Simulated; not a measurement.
# Geometry relaxation of BPNH7 (part 1 of 2)

BPNH7, computed with RKS PBE/6-31G*.

It belongs to a series of runs on one base structure; here: end point A relaxed. Figures and captions count atoms from 1; the log counts them from 0 in places.

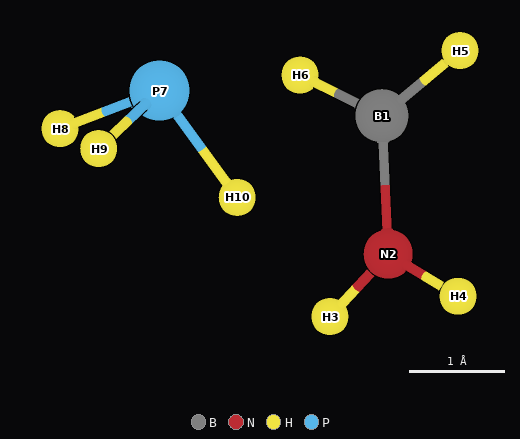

*The starting structure (ball-and-stick view, seen at a tilt; atoms are numbered from 1 in the order of the input).*

Bond lengths as drawn: B–H 1.20 to 1.21 Å, B–N 1.47 Å, H–N 1.02 Å and H–P 1.43 to 1.44 Å.

Input file:
```yaml
crystal:
  periodic: [false, false, false]
  atoms:
    - { symbol: B, position_ang: [0.131728, -0.299521, 0.19905] }
    - { symbol: "N", position_ang: [0.07161, -0.616993, 1.635632] }
    - { symbol: H, position_ang: [-0.802213, -0.770028, 2.135093] }
    - { symbol: H, position_ang: [0.903223, -0.811477, 2.189956] }
    - { symbol: H, position_ang: [1.212291, -0.220881, -0.317789] }
    - { symbol: H, position_ang: [-0.910204, -0.160493, -0.390999] }
    - { symbol: P, position_ang: [-0.405563, 2.719163, 0.759676] }
    - { symbol: H, position_ang: [-1.831048, 2.607874, 0.904233] }
    - { symbol: H, position_ang: [-0.310219, 3.766271, 1.747426] }
    - { symbol: H, position_ang: [-0.150304, 1.644384, 1.664322] }
basis:
  gaussian: { orbitals: "6-31G*" }
hamiltonian:
  xc: pbe
relax:
  f_tol: 0.03
  max_steps: 50
output:
  orbitals: {}
```

Machine: 1 thread of Arm Neoverse V1, 24 GiB of memory available, shared host.

Run as:
```bash
dft run input.yaml --threads 1 --pin off --max-ram 2048MiB --backend cpu --events-out ev --progress --plain --runs-dir out
```

The program's output:
```
The last accepted step is kept in [file] (removed where the run ends without a failure and the disk answers)
Engine: dft, aarch64-unknown-linux-gnu
Functional definition: PBE
  parameter kappa = 0.804
  parameter beta = 0.06672455060314922
  exchange = pbe_x(kappa = kappa, mu = beta*pi^2/3)
  correlation = pbe_c(beta = beta)
855 factors; their error is unknown
mean field evaluation 1: about -11554.7448 eV, gradient 5.3e1 eV
mean field evaluation 2: about -11535.6076 eV, gradient 9.8e1 eV
mean field evaluation 4: about -11560.6654 eV, gradient 4.5e0 eV
mean field evaluation 8: about -11560.7270 eV, gradient 4.3e-2 eV
mean field evaluation 16: about -11560.6854 eV, gradient 5.6e-5 eV
mean field -11560.68536899 eV, -424.8473511963 hartree, gradient 5.6e-5 eV, S^2 0.000000; 0 other end points of the search recorded, 0 dependent functions left out
the calculation of the forces begins
reference -11560.68540013 eV, -424.8473523407 hartree; 17, 17 occupied and 46, 46 virtual orbitals, 855 factors
relax step   1: F+E_penalty+E_count = -11560.68536899 eV  Δ(F+E_penalty+E_count) = +0.000e0 eV  max|allowed force component| = 2.283e0 eV/Å  Δτ_max = 0.0000 Å  (25 SCF iters, accepted)
these checks for a lower state are left out or cut short: starts, cluster_reference, orbital_swaps, neighbouring_geometries, increment
855 factors; their error is unknown
mean field -11560.87094518 eV, -424.8541709954 hartree, gradient 1.4e-5 eV, S^2 0.000000; 0 other end points of the search recorded, 0 dependent functions left out
[... from here on the field's lines of each further geometry are left out, up to the last ...]
relax step   2: F+E_penalty+E_count = -11560.87094518 eV  Δ(F+E_penalty+E_count) = -1.856e-1 eV  max|allowed force component| = 1.119e0 eV/Å  Δτ_max = 0.1922 Å  (25 SCF iters, accepted)
relax step   3: F+E_penalty+E_count = -11560.93137663 eV  Δ(F+E_penalty+E_count) = -6.043e-2 eV  max|allowed force component| = 5.127e-1 eV/Å  Δτ_max = 0.1842 Å  (27 SCF iters, accepted)
relax step   4: F+E_penalty+E_count = -11560.88615822 eV  Δ(F+E_penalty+E_count) = +4.522e-2 eV  max|allowed force component| = 9.924e-1 eV/Å  Δτ_max = 0.0900 Å  (27 SCF iters, rejected (line search))
relax step   5: F+E_penalty+E_count = -11560.94343894 eV  Δ(F+E_penalty+E_count) = -1.206e-2 eV  max|allowed force component| = 7.810e-2 eV/Å  Δτ_max = 0.0433 Å  (28 SCF iters, accepted)
relax step   6: F+E_penalty+E_count = -11560.94732117 eV  Δ(F+E_penalty+E_count) = -3.882e-3 eV  max|allowed force component| = 3.367e-2 eV/Å  Δτ_max = 0.0576 Å  (25 SCF iters, accepted)
relax step   7: F+E_penalty+E_count = -11560.94896677 eV  Δ(F+E_penalty+E_count) = -1.646e-3 eV  max|allowed force component| = 7.178e-2 eV/Å  Δτ_max = 0.0734 Å  (27 SCF iters, accepted)
relax step   8: F+E_penalty+E_count = -11560.95155344 eV  Δ(F+E_penalty+E_count) = -2.587e-3 eV  max|allowed force component| = 1.024e-1 eV/Å  Δτ_max = 0.0891 Å  (27 SCF iters, accepted)
relax step   9: F+E_penalty+E_count = -11560.95204683 eV  Δ(F+E_penalty+E_count) = -4.934e-4 eV  max|allowed force component| = 7.081e-2 eV/Å  Δτ_max = 0.0205 Å  (28 SCF iters, accepted)
relax step  10: F+E_penalty+E_count = -11560.95327179 eV  Δ(F+E_penalty+E_count) = -1.225e-3 eV  max|allowed force component| = 1.532e-2 eV/Å  Δτ_max = 0.0853 Å  (26 SCF iters, accepted)
relax step  11: F+E_penalty+E_count = -11560.94568579 eV  Δ(F+E_penalty+E_count) = +7.586e-3 eV  max|allowed force component| = 5.097e-1 eV/Å  Δτ_max = 0.1971 Å  (26 SCF iters, rejected (line search))
relax step  12: F+E_penalty+E_count = -11560.95394821 eV  Δ(F+E_penalty+E_count) = -6.764e-4 eV  max|allowed force component| = 5.150e-2 eV/Å  Δτ_max = 0.0627 Å  (27 SCF iters, accepted)
relax step  13: F+E_penalty+E_count = -11560.95356021 eV  Δ(F+E_penalty+E_count) = +3.880e-4 eV  max|allowed force component| = 1.995e-1 eV/Å  Δτ_max = 0.0903 Å  (27 SCF iters, rejected (line search))
relax step  14: F+E_penalty+E_count = -11560.95415324 eV  Δ(F+E_penalty+E_count) = -2.050e-4 eV  max|allowed force component| = 2.613e-2 eV/Å  Δτ_max = 0.0236 Å  (27 SCF iters, accepted)
relax step  15: F+E_penalty+E_count = -11560.95462443 eV  Δ(F+E_penalty+E_count) = -4.712e-4 eV  max|allowed force component| = 4.750e-2 eV/Å  Δτ_max = 0.0490 Å  (28 SCF iters, accepted)
relax step  16: F+E_penalty+E_count = -11560.95506415 eV  Δ(F+E_penalty+E_count) = -4.397e-4 eV  max|allowed force component| = 1.062e-1 eV/Å  Δτ_max = 0.0719 Å  (26 SCF iters, accepted)
relax step  17: F+E_penalty+E_count = -11560.95557183 eV  Δ(F+E_penalty+E_count) = -5.077e-4 eV  max|allowed force component| = 9.778e-2 eV/Å  Δτ_max = 0.0413 Å  (28 SCF iters, accepted)
relax step  18: F+E_penalty+E_count = -11560.95599821 eV  Δ(F+E_penalty+E_count) = -4.264e-4 eV  max|allowed force component| = 7.782e-2 eV/Å  Δτ_max = 0.0169 Å  (28 SCF iters, accepted)
relax step  19: F+E_penalty+E_count = -11560.95697288 eV  Δ(F+E_penalty+E_count) = -9.747e-4 eV  max|allowed force component| = 9.198e-2 eV/Å  Δτ_max = 0.0745 Å  (26 SCF iters, accepted)
relax step  20: F+E_penalty+E_count = -11560.95587868 eV  Δ(F+E_penalty+E_count) = +1.094e-3 eV  max|allowed force component| = 2.668e-1 eV/Å  Δτ_max = 0.1496 Å  (26 SCF iters, rejected (line search))
relax step  21: F+E_penalty+E_count = -11560.95592365 eV  Δ(F+E_penalty+E_count) = +1.049e-3 eV  max|allowed force component| = 1.460e-1 eV/Å  Δτ_max = 0.0103 Å  (27 SCF iters, rejected (line search))
relax step  22: F+E_penalty+E_count = -11560.95717799 eV  Δ(F+E_penalty+E_count) = -2.051e-4 eV  max|allowed force component| = 9.363e-3 eV/Å  Δτ_max = 0.0050 Å  (22 SCF iters, accepted)
relax step  23: F+E_penalty+E_count = -11560.95778563 eV  Δ(F+E_penalty+E_count) = -6.076e-4 eV  max|allowed force component| = 8.000e-2 eV/Å  Δτ_max = 0.0973 Å  (27 SCF iters, accepted)
relax step  24: F+E_penalty+E_count = -11560.95622541 eV  Δ(F+E_penalty+E_count) = +1.560e-3 eV  max|allowed force component| = 1.653e-1 eV/Å  Δτ_max = 0.0872 Å  (27 SCF iters, rejected (line search))
relax step  25: F+E_penalty+E_count = -11560.95869108 eV  Δ(F+E_penalty+E_count) = -9.055e-4 eV  max|allowed force component| = 4.203e-2 eV/Å  Δτ_max = 0.0427 Å  (27 SCF iters, accepted)
relax step  26: F+E_penalty+E_count = -11560.95925064 eV  Δ(F+E_penalty+E_count) = -5.596e-4 eV  max|allowed force component| = 6.586e-2 eV/Å  Δτ_max = 0.0735 Å  (25 SCF iters, accepted)
relax step  27: F+E_penalty+E_count = -11560.95962914 eV  Δ(F+E_penalty+E_count) = -3.785e-4 eV  max|allowed force component| = 6.810e-2 eV/Å  Δτ_max = 0.0403 Å  (27 SCF iters, accepted)
relax step  28: F+E_penalty+E_count = -11560.96015526 eV  Δ(F+E_penalty+E_count) = -5.261e-4 eV  max|allowed force component| = 7.234e-2 eV/Å  Δτ_max = 0.0547 Å  (27 SCF iters, accepted)
relax step  29: F+E_penalty+E_count = -11560.96056597 eV  Δ(F+E_penalty+E_count) = -4.107e-4 eV  max|allowed force component| = 7.594e-2 eV/Å  Δτ_max = 0.0520 Å  (25 SCF iters, accepted)
relax step  30: F+E_penalty+E_count = -11560.96046308 eV  Δ(F+E_penalty+E_count) = +1.029e-4 eV  max|allowed force component| = 1.858e-1 eV/Å  Δτ_max = 0.0554 Å  (26 SCF iters, rejected (line search))
relax step  31: F+E_penalty+E_count = -11560.96104340 eV  Δ(F+E_penalty+E_count) = -4.774e-4 eV  max|allowed force component| = 4.793e-2 eV/Å  Δτ_max = 0.0270 Å  (25 SCF iters, accepted)
relax step  32: F+E_penalty+E_count = -11560.96136258 eV  Δ(F+E_penalty+E_count) = -3.192e-4 eV  max|allowed force component| = 7.618e-2 eV/Å  Δτ_max = 0.0731 Å  (26 SCF iters, accepted)
relax step  33: F+E_penalty+E_count = -11560.96186095 eV  Δ(F+E_penalty+E_count) = -4.984e-4 eV  max|allowed force component| = 5.831e-2 eV/Å  Δτ_max = 0.0431 Å  (25 SCF iters, accepted)
relax step  34: F+E_penalty+E_count = -11560.96210458 eV  Δ(F+E_penalty+E_count) = -2.436e-4 eV  max|allowed force component| = 4.549e-2 eV/Å  Δτ_max = 0.0250 Å  (26 SCF iters, accepted)
relax step  35: F+E_penalty+E_count = -11560.96234570 eV  Δ(F+E_penalty+E_count) = -2.411e-4 eV  max|allowed force component| = 3.570e-2 eV/Å  Δτ_max = 0.0378 Å  (26 SCF iters, accepted)
relax step  36: F+E_penalty+E_count = -11560.96252820 eV  Δ(F+E_penalty+E_count) = -1.825e-4 eV  max|allowed force component| = 4.158e-2 eV/Å  Δτ_max = 0.0572 Å  (25 SCF iters, accepted)
relax step  37: F+E_penalty+E_count = -11560.96262917 eV  Δ(F+E_penalty+E_count) = -1.010e-4 eV  max|allowed force component| = 3.110e-2 eV/Å  Δτ_max = 0.0050 Å  (20 SCF iters, accepted)
relax step  38: F+E_penalty+E_count = -11560.96263218 eV  Δ(F+E_penalty+E_count) = -3.013e-6 eV  max|allowed force component| = 3.071e-2 eV/Å  Δτ_max = 0.0016 Å  (19 SCF iters, accepted)
relax step  39: F+E_penalty+E_count = -11560.96272122 eV  Δ(F+E_penalty+E_count) = -8.904e-5 eV  max|allowed force component| = 3.847e-2 eV/Å  Δτ_max = 0.0296 Å  (25 SCF iters, accepted)
the calculation of the forces begins
reference -11560.96291266 eV, -424.8575507382 hartree; 17, 17 occupied and 46, 46 virtual orbitals, 855 factors
relax step  40: F+E_penalty+E_count = -11560.96287799 eV  Δ(F+E_penalty+E_count) = -1.568e-4 eV  max|allowed force component| = 2.211e-2 eV/Å  Δτ_max = 0.0332 Å  (26 SCF iters, accepted)
855 factors; their error is unknown
mean field evaluation 288: about -11561.0047 eV, gradient 2.0e-1 eV
```

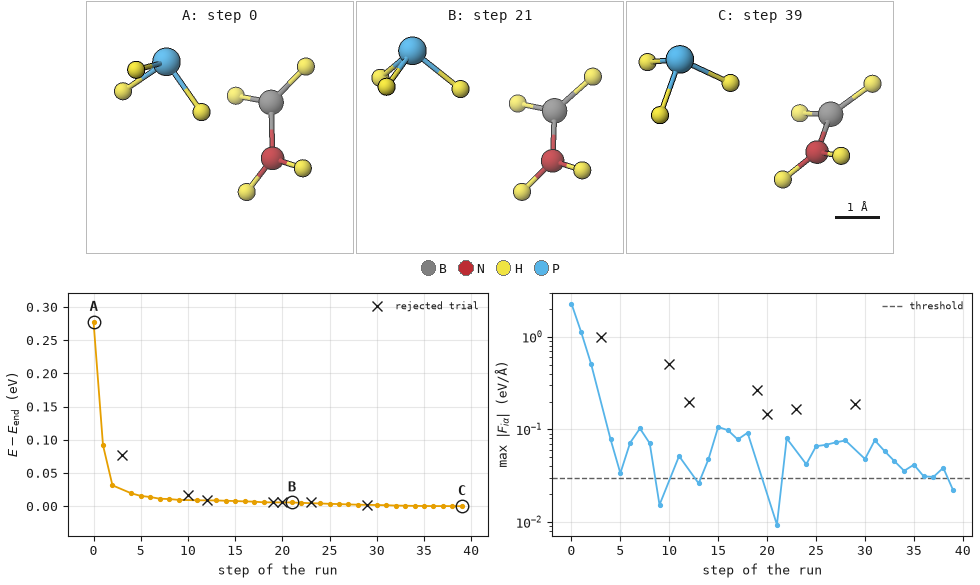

*Frames of the relaxation (ball-and-stick view, seen at a tilt) above the curves, on which the letters mark them (the first geometry is step 0 here and step 1 in the log).*

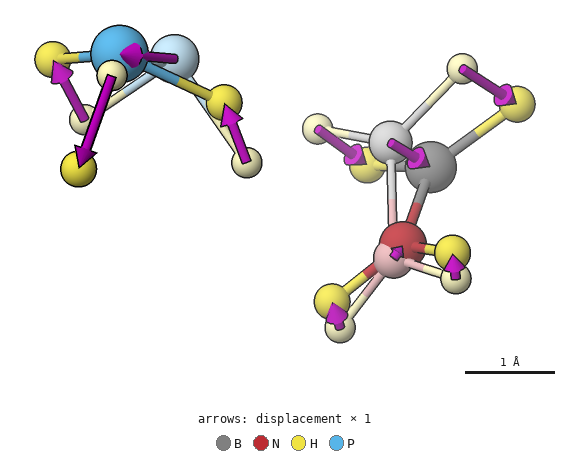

*Start (faint) and end (solid) with the displacements as pink arrows, at true length (ball-and-stick view, seen at a tilt). The two geometries are laid on each other by the best rigid fit.*

H9 moves most after the best rigid fit: 1.12 Å. Largest moves by element: H 1.12 Å, P 1.02 Å, B 0.66 Å, N 0.18 Å. Among the contacts that change: B1–N2 1.472 → 1.399 Å, P7–H10 1.428 → 1.437 Å, B1–H5 1.200 → 1.206 Å. Among the angles that change: H9–P7–H10 95.8° → 92.7°. The energy falls by 0.278 eV in 39 geometry steps. Largest force component: 2.3 eV/Å at the start, 0.022 eV/Å at the end. The line search rejected the trial steps at points 3, 10, 12, 19, 20, 23, 29 (counted from 0) and went back. (Atoms are counted from 1 in the order of the input.)

```
mean field -11560.96287799 eV, -424.8575494639 hartree, gradient 2.5e-5 eV, S^2 0.000000; 1 other end points of the search recorded, 0 dependent functions left out
the calculation of the forces begins
reference -11560.96291266 eV, -424.8575507382 hartree; 17, 17 occupied and 46, 46 virtual orbitals, 855 factors
Total energy: -11560.96291266 eV, -424.8575507382 hartree
Atom 0 at     0.152150    -0.965567     0.155576 Å, force     0.016833     0.003216    -0.006494 eV/Å
Atom 1 at     0.180599    -0.624757     1.511951 Å, force     0.001517     0.005859     0.022109 eV/Å
Atom 2 at    -0.656382    -0.435855     2.060937 Å, force    -0.003797    -0.003208    -0.000858 eV/Å
Atom 3 at     1.038874    -0.563508     2.057130 Å, force     0.005266     0.001187    -0.000409 eV/Å
Atom 4 at     1.195642    -1.183465    -0.408746 Å, force    -0.002081    -0.003893    -0.001441 eV/Å
Atom 5 at    -0.914402    -1.025229    -0.402957 Å, force    -0.017607    -0.003156    -0.012765 eV/Å
Atom 6 at    -0.396703     3.596886     1.233642 Å, force    -0.000924    -0.007969    -0.005298 eV/Å
Atom 7 at    -1.661680     3.378188     0.589382 Å, force     0.005526     0.003547     0.007736 eV/Å
```

Run time: the PBE/6-31G* relaxation behind this (10 atoms in its input) took 77 s (wall time) on one thread of Arm Neoverse V1. The machine was shared with other jobs. The program was a development build.
